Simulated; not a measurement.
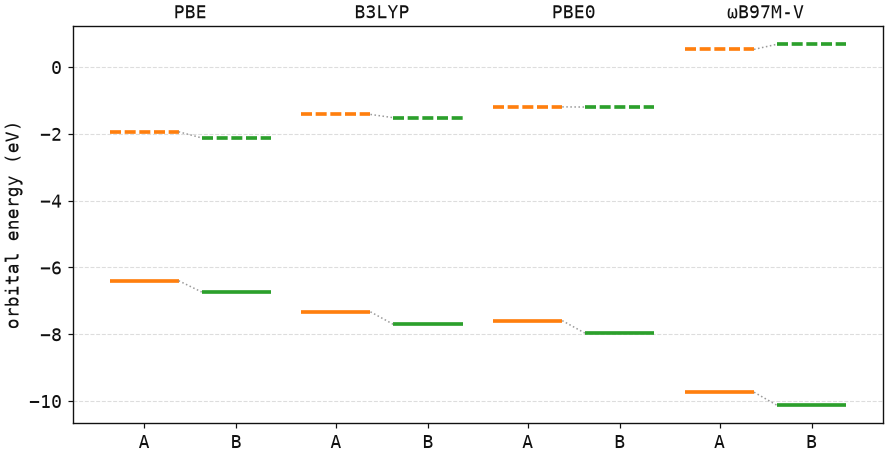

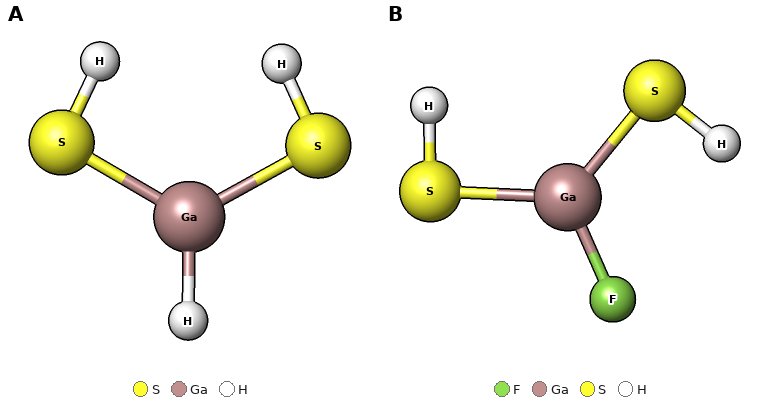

One change: A, GaH₃S₂ (SMILES [SH][GaH][SH]), becomes B, GaH₂S₂F (SMILES [F][Ga]([SH])[SH]). H on Ga is replaced by F. HOMO (solid) and LUMO (dashed) computed in def2-TZVPP at PBE0-D4/def2-TZVP geometries, both minima by their frequencies, gas phase. Empty levels above zero depend strongly on the basis.

> What does the change do to HOMO and LUMO?

PBE: the HOMO falls by 0.34 eV, the LUMO falls by 0.18 eV, and the separation goes from 4.46 to 4.61 eV. B3LYP: the HOMO falls by 0.38 eV, the LUMO falls by 0.10 eV, and the separation goes from 5.91 to 6.19 eV. PBE0: the HOMO falls by 0.38 eV, the LUMO hardly moves, and the separation goes from 6.40 to 6.78 eV. ωB97M-V: the HOMO falls by 0.39 eV, the LUMO rises by 0.15 eV, and the separation goes from 10.27 to 10.81 eV.

> Do the functionals agree on the effect?

Not on every direction; the HOMO shift lies between −0.39 and −0.34 eV and the LUMO shift between −0.18 and 0.15 eV, while the separations themselves differ by up to 6.2 eV between functionals.
